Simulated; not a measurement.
# Lattice dynamics of PtC (model cell, started as rocksalt type)

How does PtC (model cell, started as rocksalt type) vibrate, and is this structure a minimum?

Program: an electronic-structure code. Level of theory: DFT PBEsol, scalar-relativistic, plane waves, PAW. Results are calculated unless marked as measured.

The structure was built from a prototype and need not be the compound's stable phase.

**1. The structure**

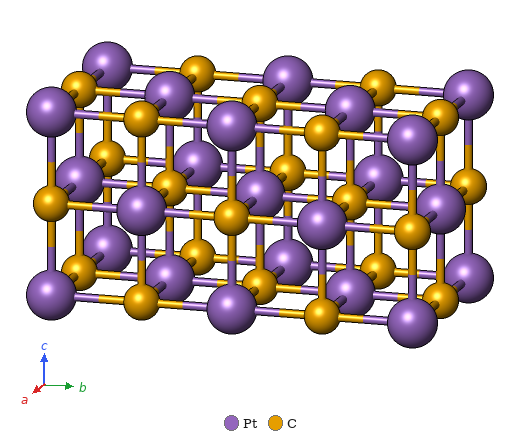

Start, viewed slightly off an axis; platinum purple, carbon orange. 1×2×1 cells are drawn. This picture shows the conventional cell, with its axes. Some periodic images of atoms are drawn too.

**2. Coarse relaxation**

A rough relaxation comes first, because large forces or stress need no tight tolerances yet.

Contents of input.yaml:

```yaml
crystal:
  lattice:
    - [0.0, 2.125, 2.125]
    - [2.125, 0.0, 2.125]
    - [2.125, 2.125, 0.0]
  atoms:
    - { symbol: Pt, position: [0.0, 0.0, 0.0] }
    - { symbol: C, position: [0.5, 0.5, 0.5] }
kpoints:
  mp_grid: { grid: [8, 8, 8] }
hamiltonian:
  xc: pbesol
scf:
  occupations: { method: gaussian, width: 0.1 }
output:
  forces: true
  stress: true
  eigenvalues: true
relax:
  adjacent_minimum: "off"
  f_tol: 0.05
  max_steps: 80
  cell: { stress_tol: 0.5 }
```

Run with:

```console
$ dft run input.yaml --threads 4 --pin off --max-ram 7168MiB --backend cpu --events-out ev --progress --plain --runs-dir out
```

Numbers of over 12 decimals in the logs are rounded to 6 here.

The program printed:

```text
The last accepted step is kept in <dir> (removed where the run ends without a failure and the disk answers)
Engine: dft, aarch64-unknown-linux-gnu
Pseudopotentials: kind: paw
Pseudopotential: Pt, paw, valence charge 18, recommended cutoff 420 eV (normal), Pt.paw
Pseudopotential: C, paw, valence charge 4, recommended cutoff 420 eV (normal), C.paw
Functional definition: PBEsol
  exchange = pbesol_x
[...]
--- Relaxed structure (4 steps of the walk, 4 accepted, 1 SCFs on fresh bases) ---
  F+E_penalty+E_count = -12627.69051058 eV   max|allowed force component| = 1.709e-30 eV/Å   (the final SCF, on the basis selected at the relaxed cell)
  cell:  # Å, volume = 21.5142 Å³
    - [0, 2.207489, 2.207489]
    - [2.207489, 0, 2.207489]
    - [2.207489, 2.207489, 0]
  atoms:
    - { symbol: Pt, position: [0, 0, 0] }
    - { symbol: C, position: [0.500000, 0.5, 0.5] }
[key lines of the parts left out:]
SCF converged after 6 iterations
Free energy (F): -12627.690511 eV
Fermi energy:    20.187784 eV
P = ⅓ Tr σ = 0.2658 GPa (2.658 kbar)
```

Run time: 1.3 s. Hardware: 4 threads of Arm Neoverse V2, shared host; peak memory 0.29 GiB; 3.7 s of CPU time.

The steps of the relaxation:

```
step  energy less that of the first step (eV)  largest force component (eV/Å)  pressure (GPa)  volume (Å³)
   1                                   0.0000                          0.0000           44.27        19.19
   2                                  -0.2811                          0.0000           -3.15        21.75
   3                                  -0.2837                          0.0000           -0.59        21.56
   4                                  -0.2838                          0.0000            0.01        21.51
  5*                                  -0.2903                          0.0000            0.27        21.51
```

Relaxation steps marked * repeat the geometry before them on a plane-wave basis chosen anew for their cell, so energy and pressure can jump there.

The run keeps the 48 symmetry operations that it works with, so distortions that break them were not tested.

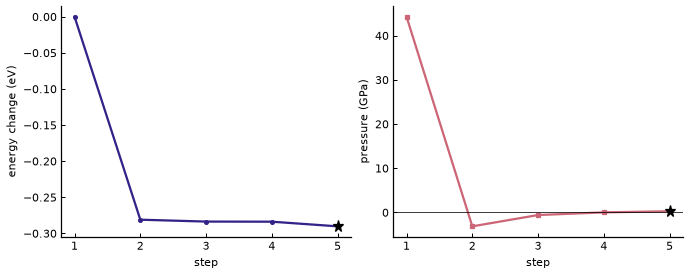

Energy and pressure along the relaxation. Stars mark steps on a basis chosen anew.

```
conventional cell, symmetrised  before  after   change
                         a (Å)   4.250  4.415   +3.9 %
                         b (Å)   4.250  4.415   +3.9 %
                         c (Å)   4.250  4.415   +3.9 %
              volume (Å³/atom)    9.60  10.76  +12.1 %
```

Final coordinates:

```xyz
2
Lattice="0.0000 2.2075 2.2075 2.2075 0.0000 2.2075 2.2075 2.2075 0.0000" Properties=species:S:1:pos:R:3 pbc="T T T"
Pt    0.0000    0.0000    0.0000
C     2.2075    2.2075    2.2075
```

Numbers from this step:

```
pressure          : 0.2658 GPa
volume per atom   : 10.76 Å³
gap on the k-mesh : 0 eV
```

In this step the volume went from 9.60 to 10.76 Å³/atom.

**3. Bringing the structure to rest**

Harmonic phonons are second derivatives at a point where the forces vanish, and they are wanted at zero stress, so atoms and cell are relaxed first.

input.yaml, the sections that differ from step 2:

```yaml
crystal:
  lattice:
    - [0.0, 2.207488633, 2.207488633]
    - [2.207488633, 0.0, 2.207488633]
    - [2.207488633, 2.207488633, 0.0]
  atoms:
    - { symbol: Pt, position: [0.0, 0.0, 0.0] }
    - { symbol: C, position: [0.5, 0.5, 0.5] }
kpoints:
  mp_grid: { grid: [16, 16, 16] }
relax:
  adjacent_minimum: "off"
  f_tol: 0.005
  max_steps: 80
  cell: { stress_tol: 0.05 }
# hamiltonian, scf, output: as in step 2
```

The program printed:

```text
[...]
Crystal: 2 atoms, lattice volume = 21.514 Å³
Basis set: ecut = 420 eV, 411 PW (Γ), exchange–correlation on 48×48×48 points (8 copies of the dense FFT grid, shifted against one another)
Bands: 15, of which v1, the nominal top of the filled ones, is band 11 counted from 1 (10 counted from 0)
Symmetry: 48 space group operations
[...]
k-points: 145 of 4096
[...]
k-point 144: bands = [... 7 lower, 13.9861, 18.5301, 19.0479, 19.0479, 20.3699, 21.0104, 29.5211, 32.2726]
--- Relaxed structure (3 steps of the walk, 3 accepted, 1 SCFs on fresh bases) ---
[...]
cell:  # Å, volume = 21.5401 Å³
    - [0, 2.208373, 2.208373]
    - [2.208373, 0, 2.208373]
    - [2.208373, 2.208373, 0]
  atoms:
    - { symbol: Pt, position: [0, 0, 0] }
    - { symbol: C, position: [0.5, 0.5, 0.5] }
[key lines of the parts left out:]
SCF converged after 7 iterations
Free energy (F): -12627.703199 eV
Fermi energy:    20.211561 eV
P = ⅓ Tr σ = 0.0013 GPa (0.013 kbar)
```

Run time: 2.8 s. Hardware: 4 threads; peak memory 0.34 GiB.

Little changed from the start: no atom moved by 0.005 Å and no cell edge by 0.1 %.

This step gave:

```yaml
pressure: 0.001265 GPa
volume_per_atom: 10.77 Å³
```

In this step the volume went from 10.76 to 10.77 Å³/atom.

**4. Tight relaxation**

Phonons need a cell at rest on their own settings, so the relaxation is repeated with tight tolerances on forces and stress, using the mesh and the filling of the phonon run that follows.

input.yaml, the sections that differ from step 3:

```yaml
crystal:
  lattice:
    - [0.0, 2.2083729489, 2.2083729489]
    - [2.2083729489, 0.0, 2.2083729489]
    - [2.2083729489, 2.2083729489, 0.0]
  atoms:
    - { symbol: Pt, position: [0.0, 0.0, 0.0] }
    - { symbol: C, position: [0.5, 0.5, 0.5] }
scf:
  occupations: { method: methfessel_paxton, width: 0.2 }
relax:
  adjacent_minimum: "off"
  f_tol: 0.001
  max_steps: 60
  cell: { stress_tol: 0.01 }
# kpoints, hamiltonian, output: as in step 3
```

The program printed:

```text
[...]
Crystal: 2 atoms, lattice volume = 21.540 Å³
Basis set: ecut = 420 eV, 411 PW (Γ), exchange–correlation on 48×48×48 points (8 copies of the dense FFT grid, shifted against one another)
Bands: 15, of which v1, the nominal top of the filled ones, is band 11 counted from 1 (10 counted from 0)
Symmetry: 48 space group operations
[...]
k-points: 145 of 4096
[...]
k-point 144: bands = [... 7 lower, 13.9877, 18.5327, 19.0499, 19.0499, 20.3722, 21.0129, 29.5238, 32.2750]
--- Relaxed structure (2 steps of the walk, 2 accepted, 1 SCFs on fresh bases) ---
[...]
cell:  # Å, volume = 21.5385 Å³
    - [0, 2.208318, 2.208318]
    - [2.208318, 0, 2.208318]
    - [2.208318, 2.208318, 0]
  atoms:
    - { symbol: Pt, position: [0, 0, 0] }
    - { symbol: C, position: [0.5, 0.5, 0.5] }
[key lines of the parts left out:]
SCF converged after 4 iterations
Free energy (F): -12627.700322 eV
Fermi energy:    20.211743 eV
P = ⅓ Tr σ = 0.0039 GPa (0.039 kbar)
```

Run time: 2 s. Hardware: 4 threads; peak memory 0.34 GiB; 6.8 s of CPU time.

Little changed from the start: no atom moved by 0.005 Å and no cell edge by 0.1 %.

Numbers from this step:

```yaml
pressure: 0.003920 GPa
```

The forces vanish by symmetry and the pressure is 0.004 GPa, within the tolerances set. The cell now holds 10.77 Å³/atom.

**5. Zone-centre response**

The zone centre comes first: it holds the modes that light can see, as far as symmetry allows. No field response is asked, since the mesh shows no gap.

input.yaml, the sections that differ from step 4:

```yaml
crystal:
  lattice:
    - [0.0, 2.2083183167, 2.2083183167]
    - [2.2083183167, 0.0, 2.2083183167]
    - [2.2083183167, 2.2083183167, 0.0]
  atoms:
    - { symbol: Pt, position: [0.0, 0.0, 0.0] }
    - { symbol: C, position: [0.5, 0.5, 0.5] }
output:
  eigenvalues: true
phonons:
  method: dfpt
# kpoints, hamiltonian, scf: as in step 4
# relax: removed
```

The program printed:

```text
[...]
Crystal: 2 atoms, lattice volume = 21.538 Å³
Basis set: ecut = 420 eV, 411 PW (Γ), exchange–correlation on 48×48×48 points (8 copies of the dense FFT grid, shifted against one another)
Bands: 15, of which v1, the nominal top of the filled ones, is band 11 counted from 1 (10 counted from 0)
Symmetry: 48 space group operations
k-points: 349 of 4096 (irreducible under 8 space group operations, time reversal used)
[...]
SCF iter   1: F=—  HF=-12627.701180 eV  |F-HF|=—  |Δ(HF+E_count)|=         —  Δρ=6.15e-3  dr2=5.46e-3  ethr=1.77e-3  ⟨swp⟩=4.1  Hψ=23359  notcnv=0
[...]
SCF iter   7: F=-12627.700322 eV  HF=-12627.700322 eV  |F-HF|=3.64e-12  |Δ(HF+E_count)|=  1.82e-12  S|Δr|=    0.00e0  Δρ=7.17e-8  dr2=5.35e-13  ethr=1.00e-12  ⟨swp⟩=5.3  Hψ=21079  notcnv=0
SCF 1 converged in 7 iterations: F = -12627.700322 eV  dr2 = 5.35e-13
[...]
DFPT response loops at Γ: preconditioner auto → Kerker (q_TF=auto, 2.738 Å⁻¹) (partly filled bands, converged f_vac=0.000); β = 1.00, the filter's whole step (`scf.mixing.beta` (0.50) is not read by the response loops under this deck's `scf.mixing.preconditioner`; to damp them name `kerker` or `kerker_dos`, under which they read `scf.mixing.beta`, and type it under 1.00, their step now; both keys bind the ground state too); Broyden in place of MSR1
SCF converged after 7 iterations
[...]
Free energy (F): -12627.700322 eV
[...]
Internal energy: -12627.702659 eV  (E = F + TS)
E sigma→0 (E₀):  -12627.700906 eV
Entropy (-TS):   0.002337 eV (1.168 meV/atom)
Fermi energy:    20.211744 eV
[...]
--- Band table (eV; the first three rows and the last of 349) ---
  k-point 0: bands = [... 7 lower, 15.7870, 16.5033, 16.5033, 19.9577, 19.9577, 19.9577, 26.5215, 32.2341]
  k-point 1: bands = [... 7 lower, 15.7935, 16.3125, 16.3125, 19.8397, 20.2874, 20.2874, 26.7458, 32.3428]
  k-point 2: bands = [... 7 lower, 15.5280, 16.2103, 16.2103, 19.5747, 21.0797, 21.0797, 27.3157, 32.5414]
  k-point 348: bands = [... 7 lower, 13.9877, 18.5327, 19.0499, 19.0499, 20.3722, 21.0129, 29.5238, 32.2750]
--- Phonons (Γ-DFPT): 2 representative perturbations + reference, on 349 of 4096 k-points (Σ response iterations 7) ---
  k mesh reduced under 8 symmetry operations, with k and −k counted as one. Each operation leaves every solved perturbation unchanged. A smaller set is not used because it would not reduce the number of displacements times k-points to solve
  ASR residual: 3.221e-5 → 0.000e0 eV/Å²; symmetrization residual: 9.923e-7 eV/Å²
  ASR residual per site (eV/Å²): 2.53e-5 3.22e-5
  Γ frequencies (cm⁻¹): -543.74 -543.74 -543.74 0.00 0.00 0.00
  non-analytic LO–TO correction: not included (Born effective charges unavailable; polar crystals: no LO–TO splitting at Γ)
```

The job ended after 7.4 s (4 threads; peak memory 0.59 GiB).

Reading the cycles: dr2 is the Hartree energy of the density residual (eV), the measure of convergence; HF is the Harris–Foulkes estimate of the energy, which meets the free energy F at convergence.

Numbers from this step:

| Item | Value |
| --- | --- |
| sum-rule residual before enforcement | 3.22e-5 eV/Å² |
| point group | m-3m |
| highest optical mode at the zone centre (no LO-TO term) | -543.7 cm⁻¹ |
| lowest optical zone-centre mode | -543.7 cm⁻¹ |

Patterns of degenerate modes are one choice out of their space. Modes at Γ, with each element's share of the kinetic energy (negative means imaginary):

```
mode  frequency (cm⁻¹)  symmetry  Pt %  C %
   1            -543.7       T1u     6   94
   2            -543.7       T1u     6   94
   3            -543.7       T1u     6   94
   4               0.0  acoustic    94    6
   5               0.0  acoustic    94    6
   6               0.0  acoustic    94    6
```

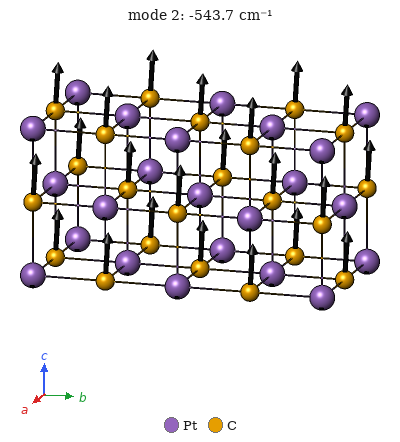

Displacement patterns of mode 2 at Γ; arrows are exaggerated. 1×2×1 conventional cells are drawn. Some periodic images of atoms are drawn too.

Before it was imposed, the acoustic sum rule was missed by 3.2e-5 eV/Å². Small misses are needed for a sound result but don't prove that mesh and cutoff are converged. The lowest optical mode is imaginary, 543.7i cm⁻¹, so the energy falls along it.

(Part 1 of 2 ends here.)

[Logs are printed without paths, hosts, clocks, repeated set-up lines and the standing remarks that a program may print on its own settings, such as how far it seeks lower states.]

[Hosts, paths, dates, database ids (printed as entryN), source tags and the programs' standing remarks are cut or masked in the printed files.]
